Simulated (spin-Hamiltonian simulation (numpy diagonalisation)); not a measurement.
# Two EPR spectra of Nb⁴⁺

Both are simulated powder spectra of Nb⁴⁺ at 9.3 GHz, from spin Hamiltonians that differ in one respect. Spectrum 1 has spin S = 1/2; g = 1.8620, 1.8986 and 1.9175 along x, y and z; A⊥(⁹³Nb) = −220 MHz and A∥(⁹³Nb) = −716 MHz; six neighbouring N atoms with an isotropic coupling of 38.7 MHz and a dipolar one of 0.410 MHz to ¹⁴N.

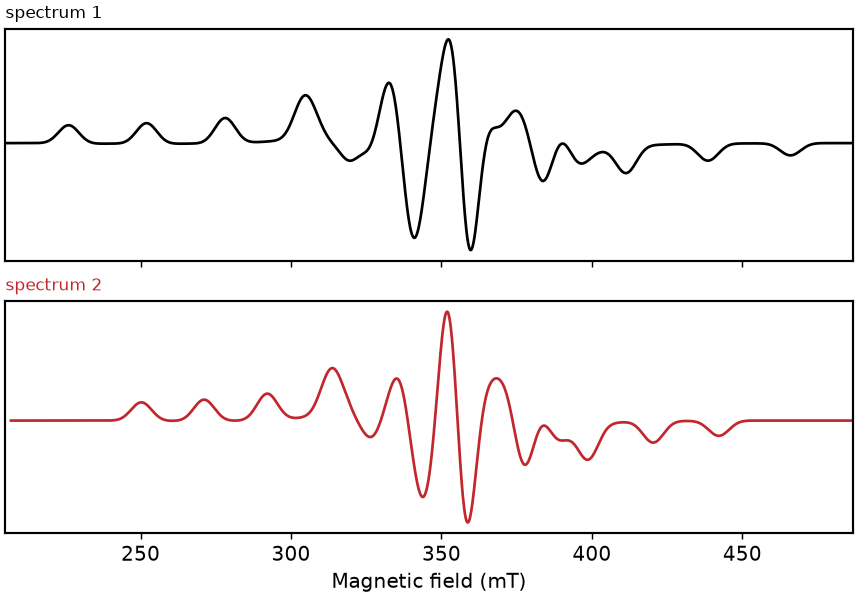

**Which parameter differs in spectrum 2?**

The hyperfine coupling to ⁹³Nb was multiplied by 0.80: A⊥(⁹³Nb) = −220 MHz and A∥(⁹³Nb) = −716 MHz before, A⊥(⁹³Nb) = −176 MHz and A∥(⁹³Nb) = −573 MHz after. The splitting of the lines shrinks with the coupling.
